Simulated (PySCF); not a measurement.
**One shape, several levels: AlH3 (SMILES [H][Al]([H])[H])**

Aim: a comparison of 6 runs (B3LYP/6-31G, PBE0/6-31G, SVWN5/6-31G, CCSDTQ/6-31G, CCSD(T)/6-31G, FCI/6-31G) of AlH3. Input form: a Python script.

The results are computed with PySCF 2.14.0.

2 further runs of the same task are left out: 2 set aside as unsound or not needed.

### 1 The system as given

The species is AlH3 (4 atoms), meant as a singlet with charge 0. As SMILES, `[H][Al]([H])[H]`. The Al1–H2 distance was set to 1.864 Å, away from the relaxed value.

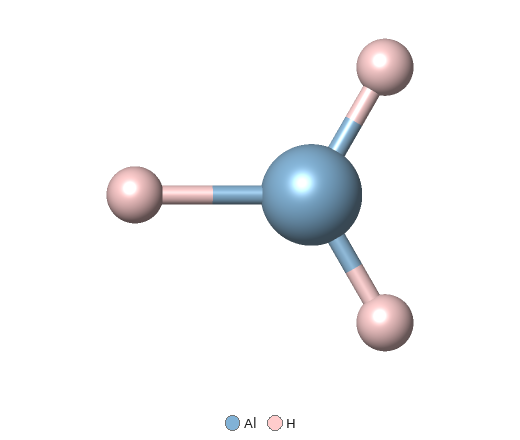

The structure, seen from a chosen angle (aluminium light blue, hydrogen pink).

### 2 The energy at B3LYP/6-31G (run 1)

input.py

```python
from pyscf import gto, dft

mol = gto.Mole()
mol.atom = '''
Al    -0.310508     0.006079    -0.002898
H      1.552650    -0.030520     0.014610
H     -1.060308     1.365939    -0.022038
H     -1.113328    -1.323201     0.001562
'''
mol.basis = '6-31g'
mol.max_memory = 1860
mol.verbose = 4
mol.spin = 0
mol.build()

mf = dft.RKS(mol)
mf.xc = 'b3lyp'
mf.conv_tol = 1e-10
mf.grids.level = 5
mf.kernel()
if not mf.converged:
    mf = mf.newton().run(mf.mo_coeff, mf.mo_occ)

e_tot = mf.e_tot
print('Final energy', e_tot)
```

Run with:

```
OMP_NUM_THREADS=1 python input.py
```

Log:

```text
PySCF version 2.14.0

[... 66 lines left out ...]
converged SCF energy = -244.173104066146
Final energy -244.17310406614598
```

It took 0.98 s on 1 thread of AMD EPYC 9R45 (Zen 5), shared host; peak memory 0.18 GiB.

### 3 A single-point energy at PBE0/6-31G (run 2)

run.py

```python
from pyscf import gto, dft

system = gto.Mole()
system.atom = '''
Al  -0.310508   0.006079  -0.002898
H    1.552650  -0.030520   0.014610
H   -1.060308   1.365939  -0.022038
H   -1.113328  -1.323201   0.001562
'''
system.max_memory = 1860
system.verbose = 3
system.basis = '6-31g'
system.spin = 0
system.build()

mf = dft.RKS(system, xc='pbe0')
mf.conv_tol = 1e-10
mf.grids.level = 5
mf.kernel()
if not mf.converged:
    mf = mf.newton().run(mf.mo_coeff, mf.mo_occ)

energy = mf.e_tot
print('Final energy', energy)
```

Run with:

```
OMP_NUM_THREADS=1 python run.py
```

Log:

```text
converged SCF energy = -244.022277905178
Final energy -244.02227790517804
```

Run time: 0.92 s. Hardware: 1 thread of AMD EPYC 9R45 (Zen 5), shared host; peak memory 0.18 GiB.

### 4 A single-point energy at SVWN5/6-31G (run 3)

calc.py

```python
from pyscf import gto, dft

mol = gto.M(
    atom='Al -0.310508 0.006079 -0.002898; H 1.552650 -0.030520 0.014610; H -1.060308 1.365939 -0.022038; H -1.113328 -1.323201 0.001562',
    charge=0,
    max_memory=1860,
    basis='6-31g',
    verbose=3,
)

ks = dft.RKS(mol, xc='svwn')
ks.grids.level = 5
ks.conv_tol = 1e-10
ks.kernel()
if not ks.converged:
    ks = ks.newton().run(ks.mo_coeff, ks.mo_occ)

e_tot = ks.e_tot
print(f'total energy: {e_tot:.8f} hartree')
```

Run with:

```
OMP_NUM_THREADS=1 python calc.py
```

Log:

```text
converged SCF energy = -243.04752369858
total energy: -243.04752370 hartree
```

Run time: 0.7 s. Hardware: 1 thread of AMD EPYC 9R45 (Zen 5), shared host; peak memory 0.14 GiB.

Runs 4 to 5 aren't shown in full; the table further down has their settings and results.

### 5 A single-point energy at FCI/6-31G (run 6)

input.py

```python
from pyscf import gto, scf, mcscf
from pyscf import fci

mol = gto.Mole()
mol.atom = '''
Al    -0.586775     0.011488    -0.005476
H      2.934083    -0.057674     0.027609
H     -2.003692     2.581251    -0.041646
H     -2.103885    -2.500487     0.002952
'''
mol.verbose = 4
mol.basis = '6-31g'
mol.max_memory = 1860
mol.unit = 'bohr'
mol.charge = 0
mol.spin = 0
mol.build()

mf = scf.RHF(mol)
mf.conv_tol = 1e-10
mf.kernel()
if not mf.converged:
    mf = mf.newton().run(mf.mo_coeff, mf.mo_occ)

cas = mcscf.CASCI(mf, mf.mo_coeff.shape[-1] - 5, (mol.nelec[0] - 5, mol.nelec[1] - 5))  # full CI above the frozen core
cas.fcisolver = fci.direct_spin0.FCI(mol)  # even spin states alone
cas.kernel()
print('<S^2> = %.4f' % cas.fcisolver.spin_square(cas.ci, cas.ncas, cas.nelecas)[0])
e_tot = cas.e_tot
print('E(%s) = %.9f' % ('FCI', e_tot))
```

Run with:

```
OMP_NUM_THREADS=1 python input.py
```

Log:

```text
PySCF version 2.14.0

[... 52 lines left out ...]
converged SCF energy = -243.57428469936
[... 1 line left out ...]
******** <class 'pyscf.mcscf.casci.CASCI'> ********
CAS (3e+3e, 14o), ncore = 5, nvir = 0
natorb = False
canonicalization = True
sorting_mo_energy = False
******** <class 'pyscf.fci.direct_spin0.FCISolver'> ********
max. cycles = 100
conv_tol = 1e-10
davidson only = False
linear dependence = 1e-14
level shift = 0.001
max iter space = 12
nroots = 1
pspace_size = 400
spin = None
Density matrix diagonal elements [1.97115589e+00 1.96413131e+00 1.94978932e+00 4.49287872e-03
 2.10780605e-02 8.22305954e-03 2.28111431e-02 1.37608447e-02
 1.93581837e-03 1.23127401e-02 1.04612777e-02 6.76084395e-03
 6.59801440e-03 6.48879877e-03]
CASCI converged
CASCI E = -243.637440217269  E(CI) = -7.11123821432901  S^2 = 0.0000000
<S^2> = 0.0000
E(FCI) = -243.637440217
```

Run time: 0.78 s. Hardware: 1 thread of AMD EPYC 9R45 (Zen 5), shared host; peak memory 0.15 GiB.

### 6 Overview of the runs

```tsv
run	level	integration grid	frozen core orbitals	energy (Eh)	dipole moment (D) of the reference	HOMO energy (eV)	LUMO energy (eV)	wall time
1	B3LYP/6-31G	5	–	-244.173104	0.63	-7.95	-2.14	0.98 s
2	PBE0/6-31G	5	–	-244.022278	0.62	-8.15	-1.96	0.92 s
3	SVWN5/6-31G	5	–	-243.047524	0.56	-6.97	-2.88	0.7 s
4	CCSDTQ/6-31G	–	5	-243.637440	0.72	-10.94	0.66	9.6 s
5	CCSD(T)/6-31G	–	5	-243.637043	0.72	-10.94	0.66	0.34 s
6	FCI/6-31G	–	5	-243.637440	0.72	-10.94	0.66	0.78 s
```

### 7 Summary of results

| quantity | value |
| --- | --- |
| run 6: total energy | -243.63744 Eh |
| run 6: dipole moment (Hartree–Fock density) | 0.72 D |
| run 6: HOMO energy (Hartree–Fock orbitals) | -10.94 eV |
| run 6: LUMO energy (Hartree–Fock orbitals) | 0.66 eV |
| run 6: HOMO–LUMO gap (Hartree–Fock orbitals) | 11.60 eV |
| run 6: correlation energy (5 core orbitals frozen) | -63.2 mEh |

What this shows: Against full CI in this basis: CCSDTQ -0.0 mEh; CCSD(T) +0.4 mEh. Over runs 1, 2, 3 the dipole moment (its size) runs from 0.56 D (SVWN5/6-31G) to 0.63 D (B3LYP/6-31G). Over runs 1, 2, 3 the HOMO–LUMO gap runs from 4.09 eV (SVWN5/6-31G) to 6.20 eV (PBE0/6-31G). Totals of different functionals can't be ranked against each other. All runs together took 13 s, the longest 9.6 s.
